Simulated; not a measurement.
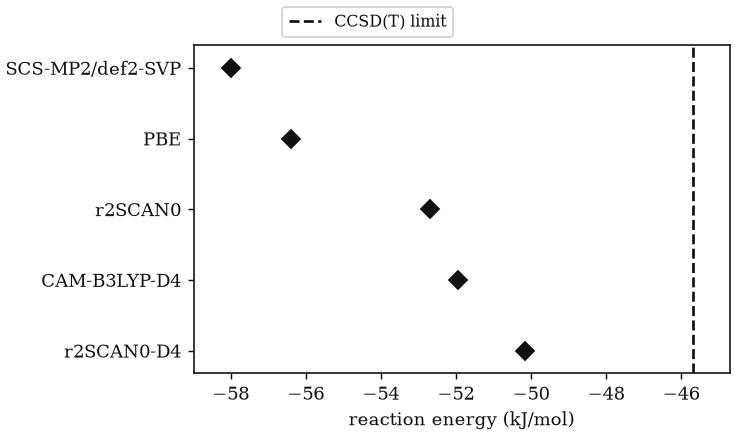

Electronic reaction energy of CH₉BOSi₂ (C[SiH2]OB[SiH3]) + HF (F) → CH₅FSi (C[SiH2]F) + BSiH₅O (OB[SiH3]) (SMILES in brackets) at several levels (functionals in def2-TZVPP unless a basis is named), isolated molecules at PBE0-D4 triple-zeta geometries, minima by their frequencies, no zero-point or thermal terms. The line is frozen-core CCSD(T) at the basis limit (MP2 extrapolated from triple and quadruple zeta, plus CCSD(T) less MP2 in a smaller set). No dispersion term is added to PBE and r2SCAN0. The distance of SCS-MP2/def2-SVP to the limit includes basis error.

Q: What do zero-point energy and temperature add?

A: Zero-point change 7.8 kJ/mol; at 298.15 K and 1 bar the CCSD(T) limit plus thermal terms gives an enthalpy of reaction of −42.4 and a free energy of −46.0 kJ/mol (harmonic PBE0-D4 modes, ideal gas).

Q: Give the values.

A:
```tsv
level	kJ/mol	less CCSD(T) limit
SCS-MP2/def2-SVP	−58.0	−12.3
PBE	−56.4	−10.7
r2SCAN0	−52.7	−7.0
CAM-B3LYP-D4	−52.0	−6.3
r2SCAN0-D4	−50.2	−4.5
CCSD(T) limit	−45.7	0.0
```

Known limits of this run: one conformer of each flexible molecule.
